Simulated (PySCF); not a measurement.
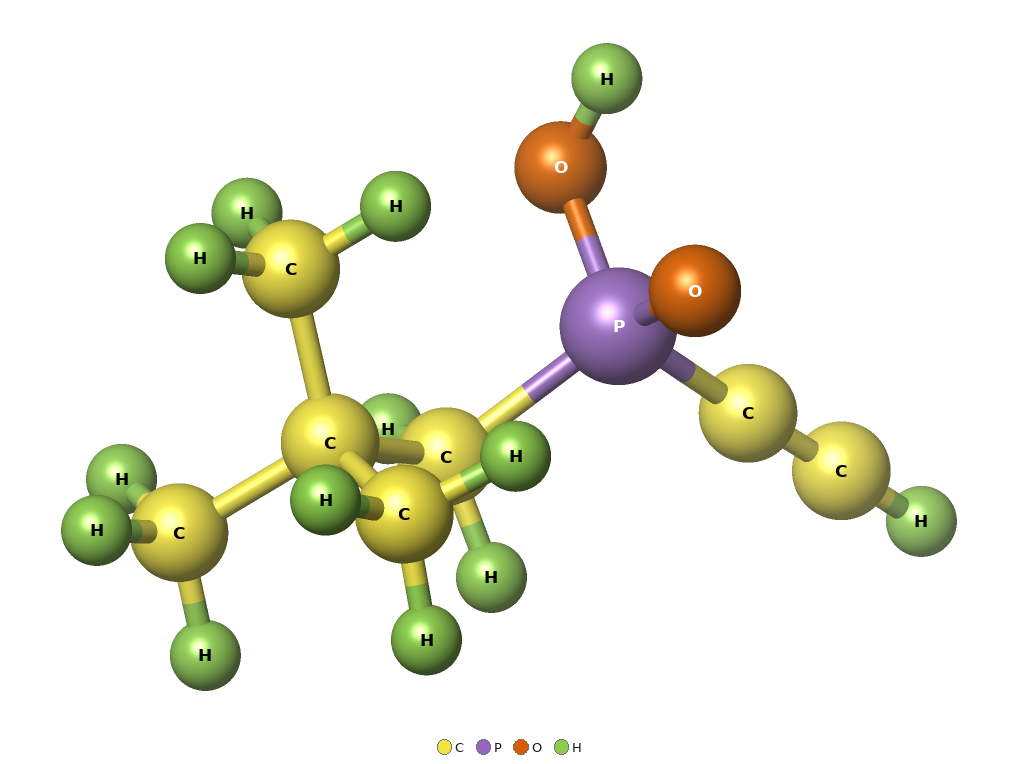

Computed geometry: GFN2-xTB optimisation. No frequency run is at hand to confirm it as a minimum. Method: PBE0/pcSseg-1, gas phase (PySCF 2.14.0).

Computed properties:

The species is C7H13O2P (`C#C[P@@](=O)(O)CC(C)(C)C`).
- dipole moment: 2.44 D
- HOMO energy (Kohn–Sham orbital): −8.13 eV
- LUMO energy (Kohn–Sham orbital): −0.21 eV
- HOMO–LUMO gap: 7.92 eV

The geometry is semi-empirical. Around P such bond lengths and angles can be off by a tenth of an ångström or more and by several degrees, and values that hang on the shape move with them.

Timing: the PBE0/pcSseg-1 NMR shielding run behind this (23 atoms in its input) needed 61 s of wall time on one thread (processor not recorded).
